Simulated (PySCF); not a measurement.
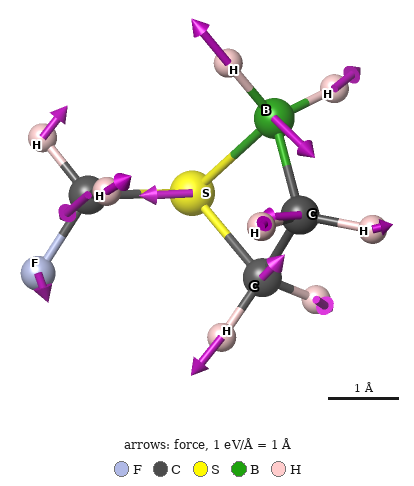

Starting geometry of C₃H₈BFS with the computed forces as purple arrows. A ball-and-stick model, seen face on.

The start comes from GFN2-xTB. Its atoms were then displaced at random by about 0.01 Å.

Computed with PBE0-D3(BJ)/def2-SVP geometry optimisation, gas phase (PySCF). 

Q: Is this structure relaxed? If not, where do the atoms go?

A: It isn't relaxed: the largest force vector, on the B atom, is 0.95 eV/Å. The final displacements follow the starting forces only in part (cosine between the two patterns 0.35). After 7 geometry steps the energy has fallen by 0.130 eV. The largest move after the best rigid fit is that of an H atom, 0.11 Å. By element the largest moves are H 0.11 Å, F 0.09 Å, B 0.07 Å, S 0.06 Å, C 0.06 Å. Near-neighbour distances that change, for instance: B–S 2.041 → 2.150 Å, B–H 1.182 → 1.217 Å, C–S 1.841 → 1.810 Å, C–H 1.082 → 1.101 Å. Bond angles that change, for instance: F–C–H 105.6° → 110.5°, S–B–H 104.8° → 100.9°, C–B–H 119.0° → 122.0°.

Time and hardware: the PBE0-D3(BJ)/def2-SVP geometry optimisation behind this (14 atoms in its input) took 73 s of wall time on one thread of Arm Neoverse N1, with a peak memory of 0.51 GiB. The host was shared, so the time is rough.
